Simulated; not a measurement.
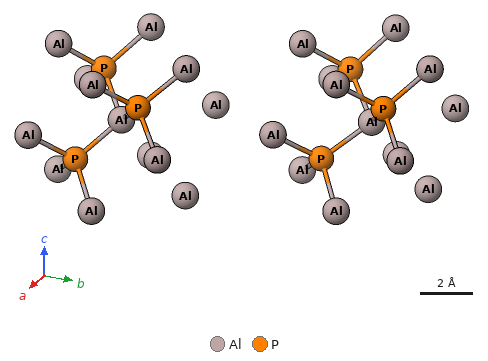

Two geometries of a defect cell of composition Al$_{32}$P$_{31}$, drawn at one scale. One is the start of a relaxation, the other its converged end. A ball-and-stick model of the atoms within 4.2 Å of the atom that moves most (axes of the cell of the calculation (origin shifted)), seen from a free direction.

Theory: DFT, PBEsol, PAW, plane waves. Settings: plane-wave cutoff 420 eV; k-point mesh 1 × 1 × 1; mesh shifted by (0.25, 0.25, 0.25); collinear spin; atoms relaxed in a fixed cell; force threshold 0.03 eV/Å; at most 80 steps.

**Which one is relaxed?**

The right one is the relaxed one. The energy falls by 0.773 eV per cell of the calculation in 3 geometry steps. The largest force component goes from 0.97 to 0.022 eV/Å. The atom that moves furthest is an Al atom (0.26 Å along [−1 2 −1]). By element the largest moves are Al 0.26 Å, P 0.14 Å. The lattice vectors keep their values. Among the contacts that change: Al–P 2.307 → 2.414 Å, Al–P 2.293 → 2.375 Å, Al–P 2.338 → 2.409 Å, Al–P 2.427 → 2.366 Å. Bond angles that change, for instance: P–Al–P 109.2° → 102.9°, Al–P–Al 109.0° → 113.9°, Al–P–Al 110.6° → 114.8°.

Cost: the PBEsol relaxation behind this (63 atoms in its input) needed 3.2 s of wall time on one NVIDIA GB200 GPU, with 8 threads of Arm Neoverse V2. Launch command: `dft run in.yaml --threads 8 --pin off --max-ram 118750MiB --runs-dir r --events-out ev --progress --plain --backend cuda --devices 0, --max-vram 170GiB`. The host was shared, and the program was a development build.
